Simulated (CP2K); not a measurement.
# Inner-shell spectrum of 2-fluoropyridine, part 3 of 3

Wanted: line positions and strengths at the C K edge of 2-fluoropyridine.

CP2K 2026.2; core excitations of 2-fluoropyridine by linear-response TDDFT with core-valence separation.

So far. Step 4 (GW2X correction, C K edge): Against PBEh(45%) in aug-cc-pVDZ, the leading lines move by +5.86 eV (C2, to 289.76), +5.79 eV (C3, to 287.31), +5.89 eV (C4, to 287.11), +5.82 eV (C5, to 287.45) and +5.79 eV (C6, to 287.51). Step 7 (Full TDDFT, C K edge): Against PBEh(45%) in aug-cc-pVDZ, the leading lines stay where they were.

### 8. Scalar relativity, C K edge

Level of this step: core excitations by linear-response TDDFT with core-valence separation, all-electron GAPW, PBEh(45%) (CP2K).

Changed: relativity from none to ZORA.

File run.inp:

```
&GLOBAL
  PROJECT mol
  RUN_TYPE ENERGY
  PRINT_LEVEL LOW
  PREFERRED_DIAG_LIBRARY SCALAPACK
&END GLOBAL
&FORCE_EVAL
  &DFT
    BASIS_SET_FILE_NAME EMSL_BASIS_SETS
    POTENTIAL_FILE_NAME POTENTIAL
    AUTO_BASIS RI_XAS MEDIUM
    CHARGE 0
    &MGRID
      CUTOFF 300
      REL_CUTOFF 50
      NGRIDS 5
    &END MGRID
    &QS
      METHOD GAPW
    &END QS
    &POISSON
      PERIODIC NONE
      PSOLVER WAVELET
    &END POISSON
    &SCF
      SCF_GUESS ATOMIC
      EPS_SCF 1.0E-07
      MAX_SCF 60
    &END SCF
    &RELATIVISTIC
      METHOD ZORA
      ZORA_TYPE MP
      TRANSFORMATION ATOM
    &END RELATIVISTIC
    &XC
      &XC_FUNCTIONAL
        &HYB_GGA_XC_PBEH
          _BETA 0.45
        &END HYB_GGA_XC_PBEH
      &END XC_FUNCTIONAL
      &HF
        FRACTION 0.45
        &MEMORY
          MAX_MEMORY 6000
        &END MEMORY
      &END HF
    &END XC
    &XAS_TDP
      &DONOR_STATES
        DEFINE_EXCITED BY_INDEX
        ATOM_LIST 2 3 4 5 6
        STATE_TYPES 1s 1s 1s 1s 1s
        N_SEARCH 7
        LOCALIZE
      &END DONOR_STATES
      TAMM_DANCOFF T
      N_EXCITED 30
      GRID C 150 200
      &KERNEL
        RI_REGION 3
        &XC_FUNCTIONAL
          &HYB_GGA_XC_PBEH
            _BETA 0.45
          &END HYB_GGA_XC_PBEH
        &END XC_FUNCTIONAL
        &EXACT_EXCHANGE
          FRACTION 0.45
        &END EXACT_EXCHANGE
      &END KERNEL
    &END XAS_TDP
    &LOCALIZE
    &END LOCALIZE
  &END DFT
  &SUBSYS
    &CELL
      ABC 13 13 13
      PERIODIC NONE
    &END CELL
    &TOPOLOGY
      &CENTER_COORDINATES
      &END CENTER_COORDINATES
    &END TOPOLOGY
    &COORD
      F     2.617517   -0.902338   -0.071638
      C     1.301478   -0.546226   -0.041227
      C     0.997923    0.815540    0.024724
      C    -0.353735    1.149844    0.057892
      C    -1.310117    0.128113    0.024271
      C    -0.868725   -1.192526   -0.044762
      N     0.436515   -1.539598   -0.078674
      H     1.790726    1.560462    0.047050
      H    -0.656317    2.195574    0.108723
      H    -2.375280    0.351251    0.049996
      H    -1.579985   -2.020097   -0.076354
    &END COORD
    &KIND F
      BASIS_SET aug-cc-pVDZ
      POTENTIAL ALL
    &END KIND
    &KIND C
      BASIS_SET aug-cc-pVDZ
      POTENTIAL ALL
    &END KIND
    &KIND N
      BASIS_SET aug-cc-pVDZ
      POTENTIAL ALL
    &END KIND
    &KIND H
      BASIS_SET aug-cc-pVDZ
      POTENTIAL ALL
    &END KIND
  &END SUBSYS
&END FORCE_EVAL
```

Command:

```bash
$ OMP_NUM_THREADS=2 cp2k.psmp -i run.inp -o run.out
```

Numbers of over 12 decimals in the logs are rounded to 6 here.

Output:

```text
 [... SCF ...]
 Total energy:                                              -347.467223
 [...]
  # Start of calculations for donor state of type 1s for atom   4 of kind C
    The following localized MO(s) have been associated with the donor state(s)
    based on the overlap with the components of a minimal STO basis:
                                             Spin   MO index     overlap(sum)
                                                1          5          0.96564
[...]
Mulliken population analysis retricted to the associated MO(s) yields:
                                                  Spin  MO index     charge
                                                     1         6      0.966
    Calculations done:
    First singlet XAS excitation energy (eV):                281.736588
  !===========================================================================!
  !     End of TDDFPT driven X-rays absorption spectroscopy calculations      !
  !===========================================================================!
 ENERGY| Total FORCE_EVAL ( QS ) energy [hartree]           -347.467223
```

Elapsed: 91 s, on 2 threads of Arm Neoverse V1, shared host; peak memory 2.1 GiB; 2.8 min of CPU time.

Against PBEh(45%) in aug-cc-pVDZ, the leading lines move by +0.28 eV (C2, to 284.18), +0.22 eV (C3, to 281.74), +0.21 eV (C4, to 281.43), +0.19 eV (C5, to 281.82) and +0.26 eV (C6, to 281.98).

### 9. A changed run, C K edge

In this try the input is made faulty on purpose, to show what that does.

File run.inp:

```
&GLOBAL
  PROJECT mol
  RUN_TYPE ENERGY
  PRINT_LEVEL LOW
  PREFERRED_DIAG_LIBRARY SCALAPACK
&END GLOBAL
&FORCE_EVAL
  &DFT
    BASIS_SET_FILE_NAME EMSL_BASIS_SETS
    POTENTIAL_FILE_NAME POTENTIAL
    AUTO_BASIS RI_XAS MEDIUM
    CHARGE 0
    &MGRID
      CUTOFF 300
      REL_CUTOFF 50
      NGRIDS 5
    &END MGRID
    &QS
      METHOD GAPW
    &END QS
    &POISSON
      PERIODIC NONE
      PSOLVER WAVELET
    &END POISSON
    &SCF
      SCF_GUESS ATOMIC
      EPS_SCF 1.0E-07
      MAX_SCF 3
    &END SCF
    &XC
      &XC_FUNCTIONAL
        &HYB_GGA_XC_PBEH
          _BETA 0.45
        &END HYB_GGA_XC_PBEH
      &END XC_FUNCTIONAL
      &HF
        FRACTION 0.45
        &MEMORY
          MAX_MEMORY 6000
        &END MEMORY
      &END HF
    &END XC
    &XAS_TDP
      &DONOR_STATES
        DEFINE_EXCITED BY_INDEX
        ATOM_LIST 2 3 4 5 6
        STATE_TYPES 1s 1s 1s 1s 1s
        N_SEARCH 7
        LOCALIZE
      &END DONOR_STATES
      TAMM_DANCOFF T
      N_EXCITED 30
      GRID C 150 200
      &KERNEL
        RI_REGION 3
        &XC_FUNCTIONAL
          &HYB_GGA_XC_PBEH
            _BETA 0.45
          &END HYB_GGA_XC_PBEH
        &END XC_FUNCTIONAL
        &EXACT_EXCHANGE
          FRACTION 0.45
        &END EXACT_EXCHANGE
      &END KERNEL
    &END XAS_TDP
    &LOCALIZE
    &END LOCALIZE
  &END DFT
  &SUBSYS
    &CELL
      ABC 13 13 13
      PERIODIC NONE
    &END CELL
    &TOPOLOGY
      &CENTER_COORDINATES
      &END CENTER_COORDINATES
    &END TOPOLOGY
    &COORD
      F     2.617517   -0.902338   -0.071638
      C     1.301478   -0.546226   -0.041227
      C     0.997923    0.815540    0.024724
      C    -0.353735    1.149844    0.057892
      C    -1.310117    0.128113    0.024271
      C    -0.868725   -1.192526   -0.044762
      N     0.436515   -1.539598   -0.078674
      H     1.790726    1.560462    0.047050
      H    -0.656317    2.195574    0.108723
      H    -2.375280    0.351251    0.049996
      H    -1.579985   -2.020097   -0.076354
    &END COORD
    &KIND F
      BASIS_SET aug-cc-pVDZ
      POTENTIAL ALL
    &END KIND
    &KIND C
      BASIS_SET aug-cc-pVDZ
      POTENTIAL ALL
    &END KIND
    &KIND N
      BASIS_SET aug-cc-pVDZ
      POTENTIAL ALL
    &END KIND
    &KIND H
      BASIS_SET aug-cc-pVDZ
      POTENTIAL ALL
    &END KIND
  &END SUBSYS
&END FORCE_EVAL
```

Output:

```text
[banner, memory and clock lines left out]
 [... set-up lines ...]
 [... banner ...]
 TOTAL NUMBERS AND MAXIMUM NUMBERS
  Total number of            - Atomic kinds:                                   4
                             - Atoms:                                         11
                             - Shell sets:                                    76
                             - Shells:                                        83
                             - Primitive Cartesian functions:                147
                             - Cartesian basis functions:                    211
                             - Spherical basis functions:                    197
  Maximum angular momentum of the orbital basis functions:                     2
 SCF PARAMETERS         Density guess:                                    ATOMIC
                        max_scf:                                               3
                        max_scf_history:                                       0
                        max_diis:                                              4
                        eps_scf:                                        1.00E-07
                        eps_scf_history:                                0.00E+00
                        eps_diis:                                       1.00E-01
                        eps_eigval:                                     1.00E-05
                        level_shift [a.u.]:                             0.000000
                        Mixing method:                           DIRECT_P_MIXING
                        No outer SCF
 Extrapolation method: initial_guess
 Number of electrons:                                                         50
 Number of occupied orbitals:                                                 25
 Number of molecular orbitals:                                                25
 Number of orbital functions:                                                197
 Number of independent orbital functions:                                    197
 SCF WAVEFUNCTION OPTIMIZATION
  Step     Update method      Time    Convergence         Total energy    Change
     1 P_Mix/Diag. 0.40E+00   18.0     1.34627705      -349.2611206453 -3.49E+02
     2 P_Mix/Diag. 0.40E+00    2.9     0.79443554      -348.2031159522  1.06E+00
     3 P_Mix/Diag. 0.40E+00    2.9     0.46788424      -347.7155560505  4.88E-01
  Leaving inner SCF loop after reaching     3 steps.
  Electronic density on regular grids:        -35.7971891018       14.2028108982
  Core density on regular grids:               50.0000000000       -0.0000000000
  Hard and soft densities (Lebedev):         -268.0829447509     -253.8801342891
  Total Rho_soft + Rho1_hard - Rho1_soft      -49.9999995635
  Total charge density (r-space):               0.0000004365
  Total Rho_soft + Rho0_soft (g-space):         0.0000002854
  Overlap energy of the core charge distribution:               9.39362e-06
  Self energy of the core charge distribution:               -303.568595
  Core Hamiltonian energy:                                    -48.175691
  Hartree energy:                                              98.617014
  Exchange-correlation energy:                                 -9.675810
  Hartree-Fock Exchange energy:                               -19.674713
  GAPW| Exc from hard and soft atomic rho1:                   -16.024055
  GAPW| local Eh = 1 center integrals:                        -49.213715
  Total energy:                                              -347.715556
 *******************************************************************************
 *   ___                                                                       *
 *  /   \                                                                      *
 * [ABORT]                                                                     *
 *  \___/     SCF run NOT converged. To continue the calculation regardless,   *
 *    |             please set the keyword IGNORE_CONVERGENCE_FAILURE.         *
 *  O/|                                                                        *
 * /| |                                                                        *
 * / \                                                            qs_scf.F:702 *
 *******************************************************************************
```

Wall time 26 s (2 threads); peak memory 1.9 GiB.

The run stopped without converging, so none of its numbers is a property of the system.

The fault put into the input: the SCF is cut at three steps.

### 10. The C K edge level by level

```csv
level,exact exchange (%),C2 (eV),C3 (eV),C4 (eV),C5 (eV),C6 (eV)
PBE0,25,278.46,275.76,275.71,275.97,276.23
PBEh(45%),45,283.90,281.52,281.22,281.63,281.72
PBEh(45%) + GW2X,45,289.76,287.31,287.11,287.45,287.51
```

Leading lines.

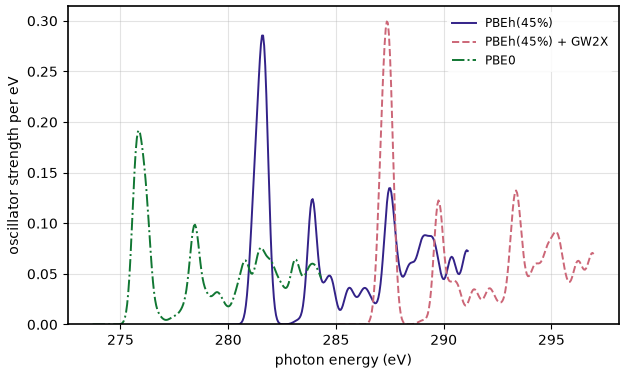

The spectrum at each level.

### 11. Results

```json
{"C 1s ionisation energy, PBEh(45%) + GW2X": "C2 295.38, C3 292.57, C4 293.01, C5 292.44 and C6 293.34 eV", "C K edge, leading lines, PBEh(45%) + GW2X": "C2 289.76 eV, C3 287.31 eV, C4 287.11 eV, C5 287.45 eV and C6 287.51 eV"}
```

ZORA raises the C K line by 0.28 eV in this basis. At the C K edge the leading line of C2 moves from 278.5 eV (PBE0) to 283.9 eV (PBEh(45%)); with GW2X it lies at 289.8 eV (PBEh(45%)). At PBEh(45%) + GW2X the leading lines run from C4 (bonded to 2 C and H) to C2 (bonded to C, F and N) over 2.65 eV. Lines are vertical, at one geometry, with no vibrational structure. GW2X ionisation energies and lines can be off by 1 to 2 eV either way, and a good line position may hide errors that cancel. These values hold no scalar relativity, about 0.1 eV for C 1s. Rydberg lines, and the discretised continuum above threshold, depend on the basis and the box.

[Banner, clock and machine lines of the logs are left out without a mark of their own.]

[Logs are printed without paths, hosts, clocks, repeated set-up lines and the standing remarks that a program may print on its own settings, such as how far it seeks lower states.]

[Hosts, paths, dates, database ids (printed as entryN), source tags and the programs' standing remarks are cut or masked in the printed files.]
